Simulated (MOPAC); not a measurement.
**C3H5ClFI (SMILES FCC(Cl)CI): a chain of runs**

We compute a structure relaxation (singlet C3H5ClFI, PM3), then vibrational wavenumbers (singlet C3H5ClFI, PM3), then energy and one-electron properties (singlet C3H5ClFI, PM3), then a single-point energy (triplet C3H5ClFI, PM3), then a structure relaxation (triplet C3H5ClFI, PM3) of C3H5ClFI. 

Program for the calculation: MOPAC 23.2.5.

7 further runs of the same task are left out: 7 that didn't finish.

## Step 1: The molecule

C3H5ClFI has 11 atoms, charge 0, and is taken as a singlet. SMILES: `FCC(Cl)CI`. All atoms were displaced at random from a relaxed shape. The run starts from this shape.

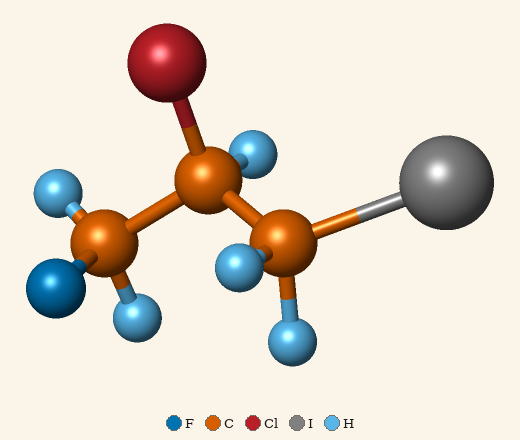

The structure, seen from a chosen angle (fluorine blue, carbon orange, chlorine red, iodine grey, hydrogen blue).

## Step 2: A structure relaxation at PM3 (COSMO acetonitrile) (run 1)

calc.mop reads:

```
PM3 EPS=35.7 GNORM=0.1 PRECISE CYCLES=300 AUX(PRECISION=6) THREADS=1
C3H5ClFI optimise

F     -0.445348 +1    -1.846082 +1     0.745200 +1
C     -1.134776 +1    -1.004166 +1    -0.154638 +1
C     -0.354699 +1     0.406648 +1     0.101967 +1
Cl    -0.900391 +1     1.109392 +1     1.525472 +1
C      1.159844 +1     0.428964 +1     0.016785 +1
I      2.088979 +1     2.318563 +1    -0.408830 +1
H     -2.098578 +1    -0.918089 +1     0.003465 +1
H     -0.817301 +1    -1.392901 +1    -1.186032 +1
H     -0.780630 +1     1.034161 +1    -0.683365 +1
H      1.540277 +1    -0.180084 +1     0.758781 +1
H      1.558652 +1    -0.378733 +1    -0.893438 +1
```

Run with:

```
mopac calc.mop
```

calc.out, cut to the lines that bear on the results:

```text
MOPAC v23.2.5
PM3 CALCULATION RESULTS
[...]
 *  GNORM      - EXIT WHEN GRADIENT NORM DROPS BELOW 0.100
[...]
           Empirical Formula: C3 H5 F Cl I  =    11 atoms
      MOLECULAR POINT GROUP   :   C1
[...]
 CYCLE:     1 TIME:   0.012 TIME LEFT:  2.00D  GRAD.:   312.275 HEAT: -4.691200
[...]
 CYCLE:    54 TIME:   0.012 TIME LEFT:  2.00D  GRAD.:     0.149 HEAT: -48.84854
[...]
     SCF FIELD WAS ACHIEVED
[...]
          FINAL HEAT OF FORMATION =        -48.84854 KCAL/MOL =    -204.38228 KJ/MOL
          VAN DER WAALS AREA      =        150.04 SQUARE ANGSTROMS
          DIELECTRIC ENERGY       =         -0.18930 EV
          COSMO AREA              =        150.04 SQUARE ANGSTROMS
          COSMO VOLUME            =        148.53 CUBIC ANGSTROMS
          GRADIENT NORM           =          0.14921          =       0.04499 PER ATOM
          IONIZATION POTENTIAL    =          9.824073 EV
          HOMO LUMO ENERGIES (EV) =         -9.824 -0.845
          NO. OF FILLED LEVELS    =         19
          MOLECULAR WEIGHT        =        222.4284         POINT GROUP:  C1
[...]
 DIPOLE           X         Y         Z       TOTAL
 POINT-CHG.    -0.643    -0.810    -1.496     1.818
 HYBRID         0.120     0.037    -0.545     0.560
 SUM           -0.522    -0.773    -2.041     2.244
[...]
 * JOB ENDED NORMALLY *
[...]
```

It took 0.49 s on 1 thread of Arm Neoverse N1, shared host.

Steps, from the record of the run:

```tsv
step	energy from the first frame kept (eV)	largest force (eV/Å)
0	0.0000	9.3997
3	-1.6083	2.3762
6	-1.8181	1.1143
9	-1.8543	0.4049
12	-1.8668	0.1536
15	-1.8772	0.0937
18	-1.8887	0.1406
21	-1.9016	0.0988
24	-1.9089	0.0798
27	-1.9129	0.0610
30	-1.9144	0.0410
33	-1.9154	0.0375
36	-1.9157	0.0130
39	-1.9155	0.0115
42	-1.9155	0.0167
45	-1.9154	0.0213
48	-1.9153	0.0094
51	-1.9148	0.0043
53	-1.9148	0.0038
```

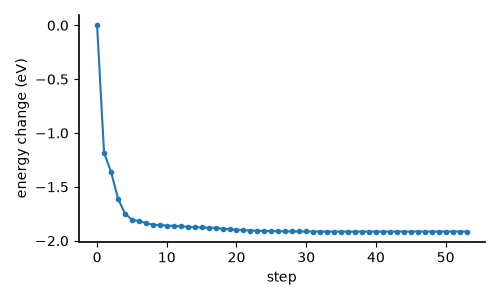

Energy along the run.

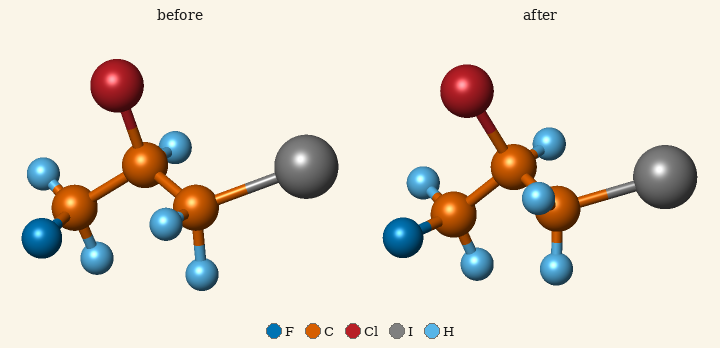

Before and after, at one scale.

After the run. Bond lengths: F1–C2 1.361 Å, C2–C3 1.533 Å, C3–Cl4 1.797 Å, C3–C5 1.501 Å, C5–I6 2.038 Å, C2–H7 1.103 Å, C2–H8 1.103 Å, C3–H9 1.115 Å, C5–H10 1.105 Å, C5–H11 1.106 Å. Some angles: F1–C2–C3 111.6°, C2–C3–Cl4 106.3°, C2–C3–C5 112.5°, Cl4–C3–C5 109.6°, C3–C5–I6 109.2°, F1–C2–H7 106.7°, F1–C2–H8 107.2°, C3–C2–H7 110.9°, C3–C2–H8 111.5°, C2–C3–H9 108.3°.

## Step 3: Vibrational wavenumbers at PM3 (COSMO acetonitrile) (run 2)

input.mop reads:

```
PM3 ISOTOPE EPS=35.7 FORCE THERMO(250,350,50) AUX(PRECISION=9) THREADS=1
C3H5ClFI

F     -0.617190 1    -1.793460 1     0.666800 1
C     -0.896920 1    -0.838362 1    -0.261269 1
C     -0.274495 1     0.511703 1     0.112137 1
Cl    -0.927729 1     0.936572 1     1.731683 1
C      1.224429 1     0.456724 1     0.173468 1
I      1.990361 1     2.197666 1    -0.559111 1
H     -1.995968 1    -0.763117 1    -0.318345 1
H     -0.517110 1    -1.204528 1    -1.230434 1
H     -0.641948 1     1.277628 1    -0.609862 1
H      1.611054 1     0.334663 1     1.201834 1
H      1.640268 1    -0.358056 1    -0.448010 1
```

Run with:

```
mopac input.mop
```

input.out, cut to the lines that bear on the results:

```text
MOPAC v23.2.5
PM3 CALCULATION RESULTS
[...]
           Empirical Formula: C3 H5 F Cl I  =    11 atoms
      MOLECULAR POINT GROUP   :   C1
[...]
 DIPOLE           X         Y         Z       TOTAL
 POINT-CHG.     0.584    -1.671     0.414     1.818
 HYBRID         0.373    -0.203     0.364     0.560
 SUM            0.957    -1.875     0.778     2.244
          GRADIENT NORM =   0.27860
[...]
          ZERO POINT ENERGY      47.729 KCAL/MOL
[...]
 FREQUENCY            38.44         C  3 -- C  5         +20.9% (999.0%)      0.0%
[...]
 FREQUENCY            83.53         F  1 -- C  2         +23.3% (409.8%)      0.0%
[...]
 FREQUENCY          2971.23         C  2 -- H  8         +54.9% ( 76.9%)     97.0%
[...]
 FREQUENCY          2994.09         C  5 -- H 11         +55.8% ( 77.3%)     97.4%
[...]
 FREQUENCY          3014.77         C  2 -- H  7         +55.9% ( 74.1%)     98.0%
[...]
 FREQUENCY          3045.03         C  5 -- H 10         +57.0% ( 74.6%)     97.9%
[...]
 * JOB ENDED NORMALLY *
[...]
```

It took 0.57 s on 1 thread of Arm Neoverse N1, shared host.

(Part 1 of 3 ends here.)
